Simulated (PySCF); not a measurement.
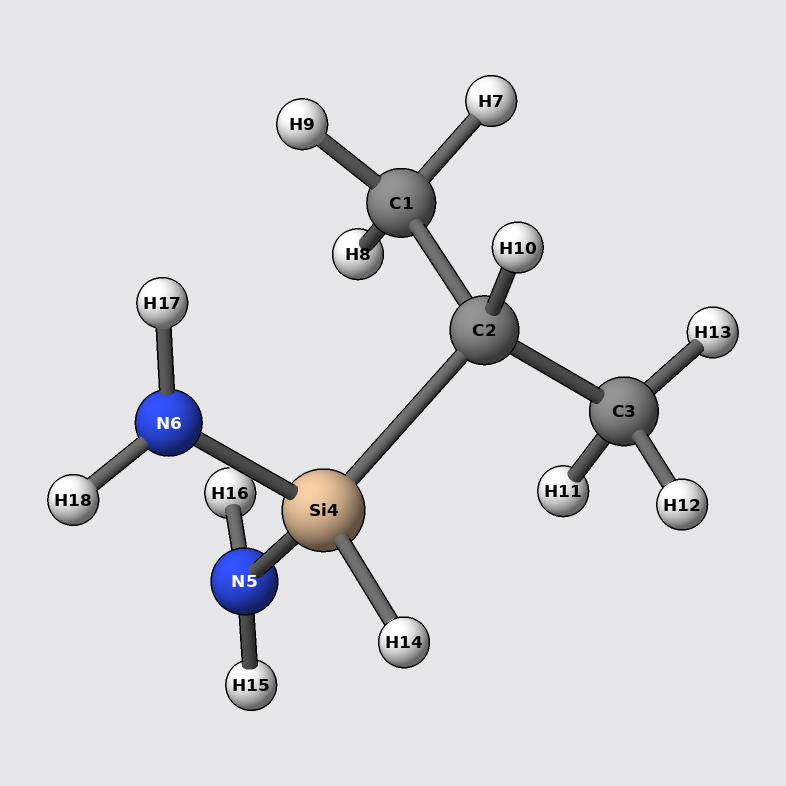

The questions are on isotropic NMR shieldings of the H atoms. Geometry: a frame of a GFN2-xTB molecular-dynamics simulation, not a minimum. Level of theory: GIAO PBE0/pcSseg-1 NMR shielding, non-relativistic, gas phase (PySCF 2.14.0).

List the isotropic NMR shieldings of the H atoms.

```json
{"atom": "H7", "σ (ppm)": "30.07"}
{"atom": "H8", "σ (ppm)": "32.89"}
{"atom": "H9", "σ (ppm)": "31.22"}
{"atom": "H10", "σ (ppm)": "30.38"}
{"atom": "H11", "σ (ppm)": "31.00"}
{"atom": "H12", "σ (ppm)": "30.72"}
{"atom": "H13", "σ (ppm)": "29.04"}
{"atom": "H14", "σ (ppm)": "25.96"}
{"atom": "H15", "σ (ppm)": "29.91"}
{"atom": "H16", "σ (ppm)": "30.24"}
{"atom": "H17", "σ (ppm)": "29.39"}
{"atom": "H18", "σ (ppm)": "30.40"}
```

The PBE0/pcSseg-1 NMR shielding run behind this (18 atoms in its input) took 53 s on one thread (processor not recorded).
